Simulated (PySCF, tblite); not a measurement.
# C₅H₁₁F₂NO₂, a complex of two parts: infrared bands, interaction energy, NMR shifts and core binding energies

What infrared bands, interaction energy, NMR shifts and core binding energies should one expect for `CNC(=O)C(F)F` with `COC`?

Computed with tblite 0.8.0 and PySCF 2.14.0; each step states its level. No surroundings beyond the atoms listed, unless a continuum is named. Atoms count from 0, parts from 1.

### 1 Starting point

21 atoms, charge 0, multiplicity 1; geometry: rigid parts in contact. Parts: 1 = atoms 0–11, `CNC(=O)C(F)F`, charge 0; 2 = atoms 12–20, `COC`, charge 0.

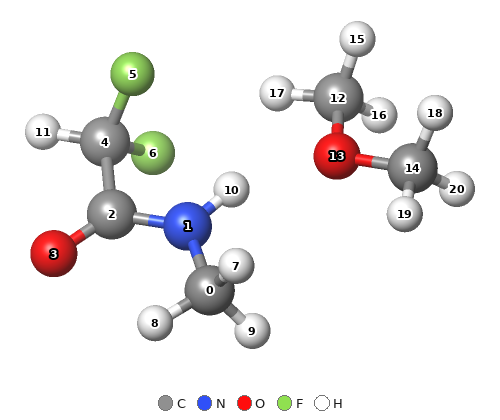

The starting geometry (carbon grey, nitrogen blue, oxygen red, fluorine green, hydrogen white), atoms numbered.

### 2 Docking the parts with GFN2-xTB

What the job is given:

```
{"job": {"kind": "dock", "xc": "GFN2-xTB", "basis": "xTB"}, "charge": 0, "multiplicity": 1, "parts": [{"atoms": "0-11", "charge": 0, "multiplicity": 1}, {"atoms": "12-20", "charge": 0, "multiplicity": 1}]}
C      1.894538     0.048173    -0.142072
N      0.483084     0.341720    -0.101924
C     -0.443111    -0.590959     0.149792
O     -0.238541    -1.761141     0.369388
C     -1.876343    -0.007692     0.132708
F     -1.986688     0.988991     1.047197
F     -2.134715     0.564012    -1.070764
H      2.426799     0.633004     0.608931
H      2.017279    -1.012250     0.069465
H      2.302429     0.272287    -1.128433
H      0.193884     1.293465    -0.273153
H     -2.638615    -0.769611     0.338864
C     -0.284183     3.622823    -0.386377
O      0.977503     3.054953    -0.149737
C      2.023883     3.983234    -0.265922
H     -0.503635     4.422161     0.333245
H     -0.350316     4.037693    -1.400508
H     -1.013769     2.823681    -0.272625
H      1.913859     4.799527     0.459629
H      2.946806     3.442775    -0.065976
H      2.064125     4.414128    -1.274732
```

With the program's defaults for keys left out, this is: GFN2-xTB search for minima from random contacts, gas phase.

Command:

```sh
$ OMP_NUM_THREADS=1 python cluster_run.py task.json out
```

This one command runs all jobs of the session in turn.

What it wrote:

```text
step      E/eV     max force
  0   -1002.02590    0.423
  1   -1002.03091    0.488
  2   -1002.03610    0.224
  3   -1002.04360    0.176
  4   -1002.04955    0.210
  5   -1002.05382    0.149
  6   -1002.05733    0.138
  7   -1002.06107    0.134
  8   -1002.06514    0.164
  9   -1002.06946    0.181
 10   -1002.07358    0.134
 11   -1002.07765    0.162
 12   -1002.08188    0.172
 13   -1002.08604    0.190
 14   -1002.08964    0.203
 15   -1002.09293    0.181
 16   -1002.09646    0.135
 17   -1002.10045    0.137
 18   -1002.10460    0.140
 19   -1002.10861    0.150
 20   -1002.11260    0.182
 21   -1002.11679    0.176
 22   -1002.12060    0.131
 23   -1002.12321    0.102
 24   -1002.12485    0.073
 25   -1002.12593    0.070
 26   -1002.12684    0.070
 27   -1002.12760    0.051
 28   -1002.12815    0.047
 29   -1002.12861    0.052
 30   -1002.12912    0.058
 31   -1002.12976    0.056
 32   -1002.13056    0.068
 33   -1002.13144    0.076
 34   -1002.13240    0.085
 35   -1002.13353    0.086
 36   -1002.13485    0.085
 37   -1002.13604    0.080
 38   -1002.13700    0.058
 39   -1002.13779    0.062
 40   -1002.13851    0.064
 41   -1002.13927    0.074
 42   -1002.14007    0.074
 43   -1002.14092    0.063
 44   -1002.14183    0.067
 45   -1002.14283    0.074
 46   -1002.14391    0.085
 47   -1002.14498    0.085
 48   -1002.14591    0.073
 49   -1002.14672    0.074
 50   -1002.14762    0.082
 51   -1002.14874    0.084
 52   -1002.15002    0.085
 53   -1002.15125    0.069
 54   -1002.15231    0.077
 55   -1002.15326    0.065
 56   -1002.15410    0.075
 57   -1002.15478    0.062
 58   -1002.15529    0.048
 59   -1002.15566    0.037
 60   -1002.15594    0.036
 61   -1002.15612    0.030
 62   -1002.15624    0.031
 63   -1002.15636    0.028
 64   -1002.15649    0.030
 65   -1002.15660    0.023
 66   -1002.15668    0.022
 67   -1002.15674    0.026
 68   -1002.15680    0.024
 69   -1002.15689    0.020
 70   -1002.15696    0.030
 71   -1002.15705    0.022
 72   -1002.15716    0.025
 73   -1002.15728    0.032
 74   -1002.15741    0.028
 75   -1002.15752    0.029
 76   -1002.15761    0.023
 77   -1002.15770    0.027
 78   -1002.15777    0.024
 79   -1002.15782    0.016
 80   -1002.15788    0.019
 81   -1002.15794    0.020
 82   -1002.15799    0.014

distinct minima (kcal/mol above the lowest): 0.00 1.36 3.52 5.63
binding energy -6.569 kcal/mol
```

Along the way:

```tsv
step	energy from step 0 (eV)	largest force (eV/Å)
0	0.0000	0.4233
3	-0.0177	0.1755
6	-0.0314	0.1379
9	-0.0436	0.1808
12	-0.0560	0.1715
15	-0.0670	0.1803
18	-0.0787	0.1404
21	-0.0909	0.1759
24	-0.0990	0.0731
27	-0.1017	0.0508
30	-0.1032	0.0578
33	-0.1055	0.0756
36	-0.1090	0.0852
39	-0.1119	0.0622
42	-0.1142	0.0738
45	-0.1169	0.0736
48	-0.1200	0.0726
51	-0.1228	0.0841
54	-0.1264	0.0769
57	-0.1289	0.0622
60	-0.1300	0.0354
63	-0.1305	0.0281
66	-0.1308	0.0221
69	-0.1310	0.0199
72	-0.1313	0.0247
75	-0.1316	0.0287
78	-0.1319	0.0245
81	-0.1320	0.0194
82	-0.1321	0.0141
```

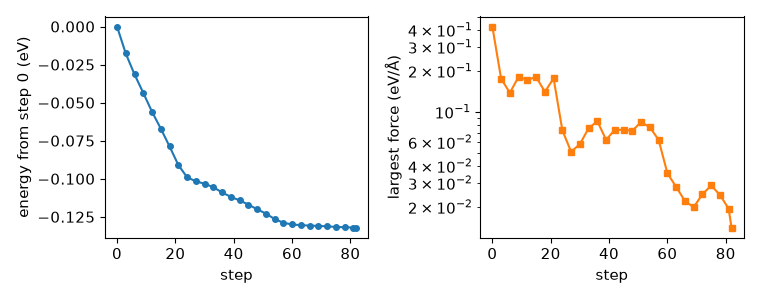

Energy and force, step by step.

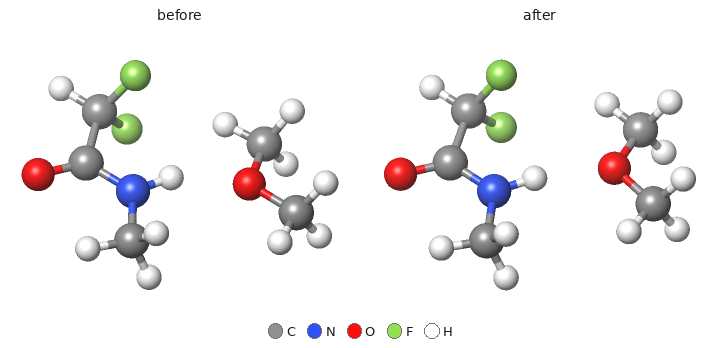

The geometry before (left) and after (right).

Distances of close pairs at the start and the end, largest changes first:

```tsv
bond	before (Å)	after (Å)	change (Å)
N1–H10	1.009	1.017	+0.008
N1–C2	1.338	1.333	-0.005
C12–O13	1.404	1.409	+0.005
C2–O3	1.208	1.212	+0.004
C12–H15	1.098	1.095	-0.003
O13–C14	1.404	1.406	+0.002
C12–H16	1.098	1.095	-0.002
C14–H18	1.098	1.096	-0.002
```

Contacts between the parts in the structure taken on (a selection, picked against the atoms' radii; other short pairs can be missing):

```tsv
atoms	distance (Å)	kind (by distance and angle)	angle (°)
H10···O13	1.90	hydrogen bond	167
```

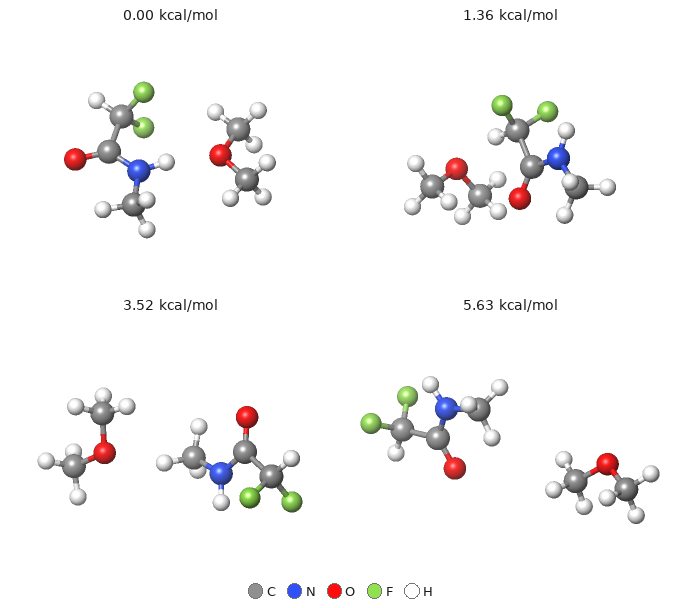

The minima found from 4 starts, with xTB energies counted from the lowest.

### 3 Infrared spectrum: GFN2-xTB

What the job is given:

```
{"job": {"kind": "ir", "xc": "GFN2-xTB", "basis": "xTB"}, "charge": 0, "multiplicity": 1, "parts": [{"atoms": "0-11", "charge": 0, "multiplicity": 1}, {"atoms": "12-20", "charge": 0, "multiplicity": 1}]}
C      2.045194    -0.193629    -0.061812
N      0.671621     0.243389    -0.022518
C     -0.340850    -0.614891     0.101168
O     -0.259943    -1.821170     0.184542
C     -1.719825     0.086088     0.130108
F     -1.776929     1.004975     1.127414
F     -1.930851     0.777312    -1.019691
H      2.609762     0.266330     0.750300
H      2.060339    -1.276295     0.052683
H      2.502098     0.077984    -1.014661
H      0.502967     1.244504    -0.085730
H     -2.537544    -0.634079     0.264885
C     -0.512428     3.950809    -0.432709
O      0.615801     3.136043    -0.214746
C      1.828174     3.841330    -0.312289
H     -0.560932     4.756095     0.307887
H     -0.489179     4.389574    -1.436203
H     -1.387939     3.315087    -0.334751
H      1.875491     4.645604     0.430565
H      2.629294     3.128565    -0.126854
H      1.949952     4.277351    -1.310593
```

Method: GFN2-xTB harmonic vibrations, gas phase.

What it wrote:

```text
mode    cm-1     km/mol
  1     -56.6      4.07
  2     -18.1      0.29
  3      42.5      0.06
  4      51.8      0.40
  5      58.6     12.18
  6      72.5      1.34
  7     114.9      2.25
  8     130.9      0.22
  9     135.7      0.14
 10     182.4      7.12
 11     190.2      0.04
 12     241.0      4.18
 13     264.4     14.21
 14     306.2     24.77
 15     395.3      9.43
 16     422.9     11.17
 17     548.9      2.55
 18     648.5    123.13
 19     678.1     43.69
 20     704.9      3.69
 21     859.8      8.52
 22     956.7     64.30
 23    1021.0    185.63
 24    1062.6     26.54
 25    1079.9     15.00
 26    1101.3     61.58
 27    1105.5      3.86
 28    1119.4      0.12
 29    1125.9     67.37
 30    1127.6     35.03
 31    1150.0      9.39
 32    1228.0     13.85
 33    1242.5     12.85
 34    1247.4      8.71
 35    1250.5     24.16
 36    1392.9      7.99
 37    1408.3      1.91
 38    1413.5      1.16
 39    1439.9     83.12
 40    1459.4      7.41
 41    1461.3     13.99
 42    1469.1      5.71
 43    1481.5     30.43
 44    1483.3      4.33
 45    1491.8      2.98
 46    1782.4    577.22
 47    2914.1     56.46
 48    2923.9     43.58
 49    2935.1     36.21
 50    2939.4     18.86
 51    2943.6     63.53
 52    2983.2     24.52
 53    2997.2     28.36
 54    3030.5     20.94
 55    3037.3      5.77
 56    3057.5      6.82
 57    3313.4    435.15
```

The strongest bands and the atoms that carry them:

```tsv
cm⁻¹	km/mol	atoms
648	123.1	H10 51 %, C2 33 %
1021	185.6	C4 61 %, F6 17 %, F5 15 %
1126	67.4	O13 52 %, C14 18 %, C12 18 %
1440	83.1	N1 27 %, H10 23 %, C2 13 %, H9 11 %
1782	577.2	C2 65 %, O3 29 %
3313	435.1	H10 93 %
```

Strongest bands of the parts alone (cm⁻¹, km/mol): part 1: 520 (105), 1022 (190), 1792 (538); part 2: 1130 (70), 2888 (128), 2917 (82).

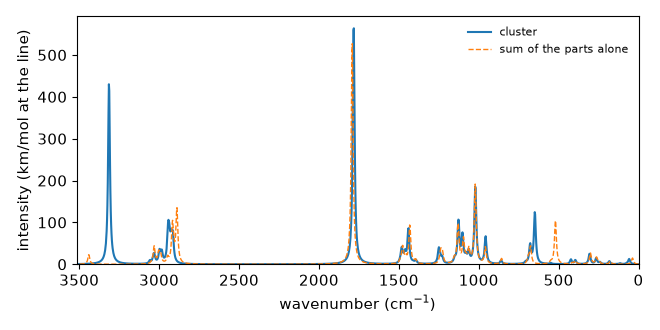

Infrared spectrum, unscaled, lines 14 cm⁻¹ wide, with the parts alone dashed.

On forming the cluster at 298.15 K and 1 atm (harmonic, kcal/mol): zero-point energy +0.68, all enthalpy terms beyond the electronic energy +0.21, −TΔS +12.27. 2 imaginary modes are left out of these sums, so they are not to be used.

### 4 Counterpoise and decomposition: PBE0-D3(BJ)/def2-SVP

The job, as its differences from that of step 3:

```diff
@@ -1,2 +1,2 @@
-{"job": {"kind": "ir", "xc": "GFN2-xTB", "basis": "xTB"}, "charge": 0, "multiplicity": 1, "parts": [{"atoms": "0-11", "charge": 0, "multiplicity": 1}, {"atoms": "12-20", "charge": 0, "multiplicity": 1}]}
+{"job": {"kind": "inter", "xc": "PBE0", "basis": "def2-SVP", "disp": "d3bj", "pairs": false}, "charge": 0, "multiplicity": 1, "parts": [{"atoms": "0-11", "charge": 0, "multiplicity": 1}, {"atoms": "12-20", "charge": 0, "multiplicity": 1}]}
 C      2.045194    -0.193629    -0.061812
```

Method: PBE0-D3(BJ)/def2-SVP interaction energy, counterpoise and uncorrected, gas phase.

What it wrote:

```text
part 1, own basis, geometry of the cluster
coarse grid: 10680 points
cycle   1  E = -445.9221139159  dE =  1.098e+00  |g| = 1.049e+00  |ddm| = 3.592e+00
cycle   2  E = -445.2384426294  dE =  6.837e-01  |g| = 2.133e+00  |ddm| = 3.059e+00
cycle   3  E = -446.1168032567  dE = -8.784e-01  |g| = 2.844e-01  |ddm| = 2.371e+00
cycle   4  E = -446.1303525764  dE = -1.355e-02  |g| = 1.143e-01  |ddm| = 3.213e-01
cycle   5  E = -446.1327289402  dE = -2.376e-03  |g| = 1.959e-02  |ddm| = 9.687e-02
cycle   6  E = -446.1328099822  dE = -8.104e-05  |g| = 6.922e-03  |ddm| = 2.162e-02
cycle   7  E = -446.1328193681  dE = -9.386e-06  |g| = 1.773e-03  |ddm| = 5.381e-03
final grid: 105896 points
cycle   8  E = -446.1948294306  dE = -1.497e-05  |g| = 1.222e-02  |ddm| = 2.596e-02
cycle   9  E = -446.1947400747  dE =  8.936e-05  |g| = 2.453e-02  |ddm| = 3.057e-02
cycle  10  E = -446.1948586185  dE = -1.185e-04  |g| = 1.816e-03  |ddm| = 2.178e-02
cycle  11  E = -446.1948592914  dE = -6.729e-07  |g| = 2.527e-04  |ddm| = 1.614e-03
cycle  12  E = -446.1948592996  dE = -8.186e-09  |g| = 1.095e-04  |ddm| = 2.642e-04
cycle  13  E = -446.1948593018  dE = -2.249e-09  |g| = 2.242e-05  |ddm| = 9.271e-05
cycle  14  E = -446.1948593020  dE = -1.135e-10  |g| = 7.622e-06  |ddm| = 2.864e-05
converged SCF energy = -446.1948593020

part 2, own basis, geometry of the cluster
coarse grid: 6984 points
cycle   1  E = -154.6489324389  dE =  1.453e-01  |g| = 4.879e-01  |ddm| = 2.704e+00
cycle   2  E = -154.6008782448  dE =  4.805e-02  |g| = 7.062e-01  |ddm| = 1.107e+00
cycle   3  E = -154.6960491055  dE = -9.517e-02  |g| = 4.558e-02  |ddm| = 6.813e-01
cycle   4  E = -154.6963999333  dE = -3.508e-04  |g| = 1.675e-02  |ddm| = 4.069e-02
cycle   5  E = -154.6964686911  dE = -6.876e-05  |g| = 3.906e-03  |ddm| = 1.780e-02
cycle   6  E = -154.6964721376  dE = -3.446e-06  |g| = 2.721e-04  |ddm| = 3.450e-03
final grid: 65856 points
cycle   7  E = -154.7246208957  dE = -1.138e-05  |g| = 9.299e-03  |ddm| = 1.751e-02
cycle   8  E = -154.7246078902  dE =  1.301e-05  |g| = 1.261e-02  |ddm| = 1.430e-02
cycle   9  E = -154.7246384549  dE = -3.056e-05  |g| = 1.054e-03  |ddm| = 8.448e-03
cycle  10  E = -154.7246387133  dE = -2.584e-07  |g| = 5.278e-05  |ddm| = 1.086e-03
cycle  11  E = -154.7246387138  dE = -5.083e-10  |g| = 1.426e-05  |ddm| = 5.009e-05
converged SCF energy = -154.7246387138

part 1, own basis, relaxed alone
coarse grid: 10680 points
cycle   1  E = -445.9246177298  dE =  1.103e+00  |g| = 1.047e+00  |ddm| = 3.596e+00
cycle   2  E = -445.2591143100  dE =  6.655e-01  |g| = 2.114e+00  |ddm| = 3.009e+00
cycle   3  E = -446.1185807080  dE = -8.595e-01  |g| = 2.792e-01  |ddm| = 2.321e+00
cycle   4  E = -446.1316194730  dE = -1.304e-02  |g| = 1.130e-01  |ddm| = 3.150e-01
cycle   5  E = -446.1339437978  dE = -2.324e-03  |g| = 1.933e-02  |ddm| = 9.573e-02
cycle   6  E = -446.1340228888  dE = -7.909e-05  |g| = 6.783e-03  |ddm| = 2.139e-02
cycle   7  E = -446.1340318942  dE = -9.005e-06  |g| = 1.740e-03  |ddm| = 5.272e-03
final grid: 105896 points
cycle   8  E = -446.1951951798  dE = -1.690e-05  |g| = 1.161e-02  |ddm| = 2.484e-02
cycle   9  E = -446.1951164477  dE =  7.873e-05  |g| = 2.312e-02  |ddm| = 2.866e-02
cycle  10  E = -446.1952216161  dE = -1.052e-04  |g| = 1.768e-03  |ddm| = 2.050e-02
cycle  11  E = -446.1952222628  dE = -6.467e-07  |g| = 2.594e-04  |ddm| = 1.572e-03
cycle  12  E = -446.1952222716  dE = -8.795e-09  |g| = 1.084e-04  |ddm| = 2.632e-04
cycle  13  E = -446.1952222737  dE = -2.140e-09  |g| = 2.336e-05  |ddm| = 9.041e-05
cycle  14  E = -446.1952222738  dE = -1.214e-10  |g| = 7.493e-06  |ddm| = 2.923e-05
converged SCF energy = -446.1952222738

part 2, own basis, relaxed alone
coarse grid: 6984 points
cycle   1  E = -154.6499286969  dE =  1.500e-01  |g| = 4.870e-01  |ddm| = 2.704e+00
cycle   2  E = -154.6022596336  dE =  4.767e-02  |g| = 7.042e-01  |ddm| = 1.105e+00
cycle   3  E = -154.6968553580  dE = -9.460e-02  |g| = 4.517e-02  |ddm| = 6.802e-01
cycle   4  E = -154.6971986312  dE = -3.433e-04  |g| = 1.652e-02  |ddm| = 4.002e-02
cycle   5  E = -154.6972654294  dE = -6.680e-05  |g| = 3.946e-03  |ddm| = 1.766e-02
cycle   6  E = -154.6972689544  dE = -3.525e-06  |g| = 2.726e-04  |ddm| = 3.481e-03
final grid: 65856 points
cycle   7  E = -154.7249186705  dE = -1.208e-05  |g| = 8.983e-03  |ddm| = 1.823e-02
cycle   8  E = -154.7249074179  dE =  1.125e-05  |g| = 1.199e-02  |ddm| = 1.381e-02
cycle   9  E = -154.7249352849  dE = -2.787e-05  |g| = 1.054e-03  |ddm| = 8.031e-03
cycle  10  E = -154.7249355410  dE = -2.561e-07  |g| = 5.872e-05  |ddm| = 1.084e-03
cycle  11  E = -154.7249355417  dE = -6.536e-10  |g| = 1.517e-05  |ddm| = 5.775e-05
converged SCF energy = -154.7249355417

cluster
final grid: 171752 points
cycle   1  E = -600.9335509312  dE = -1.048e-02  |g| = 2.748e-02  |ddm| = 5.702e-01
cycle   2  E = -600.9334038325  dE =  1.471e-04  |g| = 4.464e-02  |ddm| = 8.880e-02
cycle   3  E = -600.9337991066  dE = -3.953e-04  |g| = 7.897e-03  |ddm| = 4.631e-02
cycle   4  E = -600.9338105999  dE = -1.149e-05  |g| = 2.711e-03  |ddm| = 8.726e-03
cycle   5  E = -600.9338120094  dE = -1.409e-06  |g| = 8.946e-04  |ddm| = 3.007e-03
cycle   6  E = -600.9338121474  dE = -1.381e-07  |g| = 2.333e-04  |ddm| = 8.089e-04
cycle   7  E = -600.9338121586  dE = -1.114e-08  |g| = 3.228e-05  |ddm| = 2.089e-04
cycle   8  E = -600.9338121588  dE = -2.231e-10  |g| = 1.348e-05  |ddm| = 4.915e-05
converged SCF energy = -600.9338121588

part 1 in the basis of the cluster
final grid: 171752 points
cycle   1  E = -446.1971951138  dE = -2.329e-03  |g| = 7.914e-03  |ddm| = 3.406e-01
cycle   2  E = -446.1972115760  dE = -1.646e-05  |g| = 6.262e-03  |ddm| = 2.540e-02
cycle   3  E = -446.1972172666  dE = -5.691e-06  |g| = 1.912e-03  |ddm| = 5.647e-03
cycle   4  E = -446.1972177954  dE = -5.288e-07  |g| = 6.202e-04  |ddm| = 1.907e-03
cycle   5  E = -446.1972178719  dE = -7.646e-08  |g| = 1.872e-04  |ddm| = 6.262e-04
cycle   6  E = -446.1972178785  dE = -6.633e-09  |g| = 3.912e-05  |ddm| = 2.010e-04
cycle   7  E = -446.1972178788  dE = -2.750e-10  |g| = 1.057e-05  |ddm| = 3.848e-05
converged SCF energy = -446.1972178788

part 2 in the basis of the cluster
final grid: 171752 points
cycle   1  E = -154.7273119500  dE = -2.673e-03  |g| = 1.236e-02  |ddm| = 2.730e-01
cycle   2  E = -154.7273236939  dE = -1.174e-05  |g| = 1.475e-02  |ddm| = 2.992e-02
cycle   3  E = -154.7273644562  dE = -4.076e-05  |g| = 2.219e-03  |ddm| = 1.352e-02
cycle   4  E = -154.7273653465  dE = -8.903e-07  |g| = 7.815e-04  |ddm| = 2.473e-03
cycle   5  E = -154.7273655029  dE = -1.564e-07  |g| = 3.750e-05  |ddm| = 7.344e-04
cycle   6  E = -154.7273655033  dE = -4.000e-10  |g| = 8.379e-06  |ddm| = 5.951e-05
converged SCF energy = -154.7273655033

Interaction energy (kcal/mol)
  counterpoise       -7.758
  uncorrected       -10.944
  dispersion part    -1.966
  deformation         0.419
  binding            -7.338

Decomposition of the uncorrected value (kcal/mol)
  electrostatic      -8.737
  Pauli               6.501
  orbital            -6.742
  dispersion         -1.966

Charge of each part in the cluster: -0.023 0.023
```

It took 50 s on 1 thread of Intel Xeon Platinum 8488C, shared host; peak memory 0.65 GiB.

Contacts at this geometry (a selection, picked against the atoms' radii; other short pairs can be missing):

```tsv
atoms	distance (Å)	kind (by distance and angle)	angle (°)
H10···O13	1.90	hydrogen bond	167
```

The decomposition goes in steps from the parts' own densities: electrostatics between them unchanged, then the rise on making their orbitals orthogonal (called Pauli here; it holds the exchange-correlation between the parts too, so it can be small or negative at long range), then orbital relaxation, then the dispersion term. Charges of the parts share the cluster's density out in proportion to the parts' own densities.

The SCF energies in the log hold no dispersion term; the tabulated energies do.

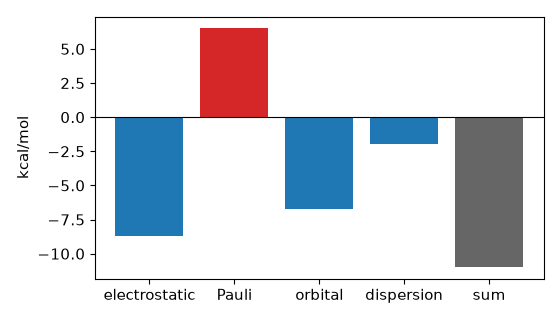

The terms of the uncorrected interaction energy.

The parts:

```tsv
part	SMILES	deformation (kcal/mol)	HOMO alone (eV)	charge in the cluster (e)
1	CNC(=O)C(F)F	0.23	-7.71	-0.023
2	COC	0.19	-7.21	0.023
```

(Continued in part 2 of 3.)
